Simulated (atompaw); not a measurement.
# Br: generating and testing a PAW (atompaw) potential

Aim: build the potential from the settings below, then test how well it stands in for the atom: scattering, ghost states and the plane-wave cutoff that it needs.

Method: atompaw 4.2.0.5, PBE, scalar-relativistic.

**1. Starting point**

Typed settings, in words:

```json
{
  "element": "bromine (Br, Z = 35)",
  "type": "PAW",
  "frozen core": "[Ar]",
  "valence charge": "17",
  "reference configuration": "3d10 4s1.5 4p5.5",
  "partial waves": "4s (bound): rc 1.80 bohr; 4s channel at -1 Ry: rc 1.80 bohr; 4p (bound): rc 1.80 bohr; 4p channel at 0.4 Ry: rc 1.80 bohr; 3d (bound): rc 1.25 bohr; 3d channel at -4.55 Ry: rc 1.25 bohr",
  "local potential": "bessel scheme, radius 1.55 bohr",
  "core correction": "smooth core density matched at 1.50 bohr",
  "augmentation charge": "sinc compensation charge, radius 1.80 bohr; PAW radius 1.80 bohr; waves and projectors: custom polynom2 7 10 vanderbiltortho"
}
```

The nodes and maxima of the atom's own shells, from an earlier all-electron run, set the scale for the radii.

All-electron outer shells of the reference configuration (PBE, scalar-relativistic, ld1.x):

```tsv
shell	level (eV)	outermost node (bohr)	outermost maximum (bohr)
3s	-238.88	0.23	0.48
3p	-174.29	0.21	0.48
3d	-67.50	–	0.43
4s	-20.54	0.67	1.41
4p	-8.16	0.70	1.66
```

**2. Generation**

Input file Br.input:

```
Br 35
GGA-PBE scalarrelativistic loggrid 1500 logderivrange -7 5 301
4 4 3 0 0 0
4 0 1.5
4 1 5.5
0 0 0
c
c
c
v
c
c
v
v
2
1.80 1.80 1.55 1.50
y
-1
n
y
0.4
n
y
-4.55
n
custom polynom2 7 10 vanderbiltortho sinc
bessel
1.80
1.80
1.80
1.80
1.25
1.25
PWSCFOUT
UPFDX 0.0125d0 UPFXMIN -7.d0 UPFZMESH 35.d0
END
```

The run is started by

```
$ atompaw < Br.input > Br.log
```

What the program wrote to the file Br (summary file):

```text
 Completed calculations for Br (AE)

 Exchange-correlation type: GGA, Perdew-Burke-Ernzerhof

 Radial integration grid is logarithmic 
 r0 =   2.4221331E-04 h =   8.4774659E-03   n =      1500 rmax =   8.0000000E+01

 Scalar relativistic calculation

 AEatom converged in  34 iterations
   nz     =  35.00
   delta  =       9.808840257366E-17

 All Electron Orbital energies:         
  n  l      occupancy      energy
  1  0      2.0000000E+00 -9.7892412E+02
  2  0      2.0000000E+00 -1.2743885E+02
  3  0      2.0000000E+00 -1.7557028E+01
  4  0      1.5000000E+00 -1.5093674E+00
  2  1      6.0000000E+00 -1.1240497E+02
  3  1      6.0000000E+00 -1.2809945E+01
  4  1      5.5000000E+00 -5.9999123E-01
  3  2      1.0000000E+01 -4.9611076E+00

 Total energy
   Total                    :    -5212.37264334450992

 ---
 Completed calculations for Br (SC)

 Exchange-correlation type: GGA, Perdew-Burke-Ernzerhof

 Radial integration grid is logarithmic 
 r0 =   2.4221331E-04 h =   8.4774659E-03   n =      1500 rmax =   8.0000000E+01

 Scalar relativistic calculation

 SCatom converged in   3 iterations
   nz     =  35.00
   delta  =       8.704034514504E-17

 Valence Electron Orbital energies:         
  n  l      occupancy      energy
   4  0      1.5000000E+00 -1.5093674E+00
   4  1      5.5000000E+00 -5.9999123E-01
   3  2      1.0000000E+01 -4.9611076E+00

 Total energy
   Total                    :    -5212.37264334524207
   Valence                  :     -450.30161222382446

 PAW parameters: 
       lmax =            2
         rc =    1.8084470016362781     
        irc =         1053
   rc_shape =    1.8084470016362781     
    rc_vloc =    1.5524774355637985     
    rc_core =    1.5007076379299709     
   Vloc: truncated form - Vps(r)=A.sin(qr)/r for r<rc
   Projector type: improved polynomial pseudization + Vanderbilt ortho.
   Sinc^2 compensation charge shape zeroed at rc

 Number of basis functions     6
 No.   n  nodes  l      Energy         Cp coeff         Occ
  1    4    3    0   -0.1509367E+01  0.1064289E+04  0.1500000E+01
  2  999    4    0   -0.1000000E+01  0.3560835E+03  0.0000000E+00
  3    4    2    1   -0.5999912E+00  0.6924335E+03  0.5500000E+01
  4  999    3    1    0.4000000E+00  0.1653653E+03  0.0000000E+00
  5    3    0    2   -0.4961108E+01 -0.3347849E+03  0.1000000E+02
  6  999    1    2   -0.4550000E+01 -0.2747010E+03  0.0000000E+00

 Eigenvalues of overlap operator (in the basis of projectors):
    1        1.50788332E-01
    2        4.62006911E-01
    3        6.94777268E+00
    4        4.04587257E+02
    5        4.63093053E+02
    6        1.75914642E+05

 Orbital leakage outside PAW augmentation regions
   orb  is_core?  %out_of_sphere
   1 0    T           0.00
   2 0    T           0.00
   3 0    T           0.01
   4 0    F          35.75
   2 1    T           0.00
   3 1    T           0.02
   4 1    F          57.38
   3 2    F           0.28

 Summary of PAW energies
   Total valence energy     :   -450.30162973001592
   Smooth energy            :     33.31297336525766
   One center               :   -483.61460309527359
   Smooth kinetic           :     20.43610692239923
   Vloc energy              :      4.09889380032616
   Smooth exch-corr         :     -7.67192589879031
   One-center xc            :   -176.44750748605699
```

It took 3.5 s on 1 thread, shared host.

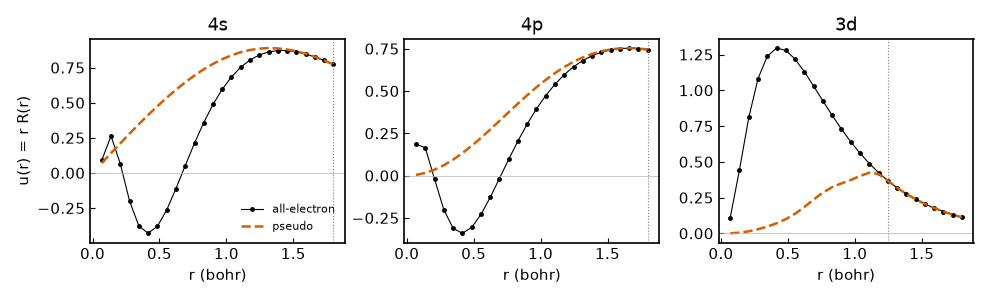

All-electron and pseudo partial waves (4s, 4p, 3d), with the matching radii dotted. The curves join 26 sampled radii, too few to resolve the innermost nodes.

**3. Logarithmic derivatives**

Taken from the files of the generation run. The phase is arctan(r·u′/u) with u = r·R, unwrapped, with energies in Ry. A pole is an energy at which the radial function vanishes at the test radius. The pseudo phase is shifted by a multiple of π to meet the all-electron one at the reference energy. Levels narrower than the energy grid can be missing from the poles. The last column is the largest difference on the grid between −1 and +1 Ry.

```tsv
channel	radius (bohr)	reference (Ry)	poles AE	poles PS	window around the reference with phases within 0.05 rad (Ry)	largest difference near zero (rad)
s	1.81	-1.51	1.35	1.35	the whole range	0.000
p	1.81	-0.60	3.19	3.19	the whole range	0.000
d	1.81	-4.96	-4.90	-4.90	below 0.4	0.113
```

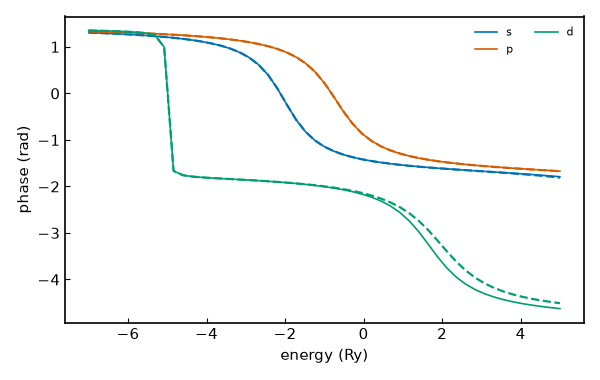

All-electron (solid) and pseudo (dashed) phases against energy.

**4. Cutoff and ghost test in a Bessel basis**

This step uses the generator's waves and projectors in a separate script. Basis: spherical Bessel functions vanishing at 20 bohr, q² up to the cutoff; potential fixed at the reference.

All-electron valence levels (Ry): 4s -1.5094, 4p -0.6000, 3d -4.9611. The lowest levels of each channel (Ry) by cutoff; the last column sums, over occupied levels, occupation times the distance from the level at 400 Ry. A positive value at high cutoff is not a bound level.

| cutoff (Ry) | s #1 | p #1 | d #1 | f #1 | Σ f·Δε (mRy) |
| --- | --- | --- | --- | --- | --- |
| 8 | -1.5066 | -0.5849 | -0.3718 | 0.1177 | 45942.3 |
| 15 | -1.5088 | -0.5999 | -3.7606 | 0.1177 | 11968.7 |
| 25 | -1.5093 | -0.6000 | -4.8037 | 0.1177 | 1537.1 |
| 40 | -1.5094 | -0.6000 | -4.8694 | 0.1177 | 879.9 |
| 55 | -1.5094 | -0.6000 | -4.9042 | 0.1177 | 531.6 |
| 90 | -1.5094 | -0.6000 | -4.9174 | 0.1177 | 399.5 |
| 120 | -1.5094 | -0.6000 | -4.9242 | 0.1177 | 331.9 |
| 180 | -1.5094 | -0.6000 | -4.9305 | 0.1177 | 268.4 |
| 260 | -1.5094 | -0.6000 | -4.9505 | 0.1177 | 68.4 |
| 400 | -1.5094 | -0.6000 | -4.9574 | 0.1177 | 0.0 |

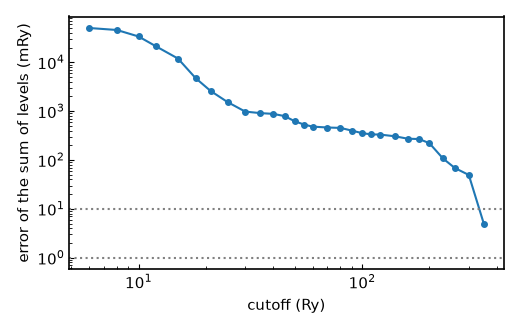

Occupation-weighted error of the valence levels against the cutoff; the dotted lines mark 10 and 1 mRy.

The sum stays within 10 mRy only somewhere over 300 Ry and within 1 mRy only somewhere over 300 Ry. The sum leaves out empty levels, which can need more. Ghost test: no level below the all-electron spectrum of its channel (s, p, d, f tested).

**5. Summary of results**

| quantity | value |
| --- | --- |
| cutoffs for 10 and 1 mRy, occupied levels | over 300 Ry and over 300 Ry |
| bound ghosts | none found |
| largest phase difference near zero energy, channels read | 0.113 rad |
| lowest eigenvalue of the overlap (Bessel basis) | 0.234 (s) |
| share of valence orbitals outside the PAW sphere | 4s 36 %, 4p 57 %, 3d 0 % |
| UPF file | written |

What this shows: The potential is very hard: the looser tolerance needs over 300 Ry. The slowest occupied level is 3d: taken alone it needs over 300 Ry to come within 1 mRy, against 15 Ry for 4s. The Bessel-basis test finds no level below the valence levels. Near zero energy the largest phase difference among the channels read is 0.11 rad, in the d channel. These are tests on the free atom; a crystal test is still owed.
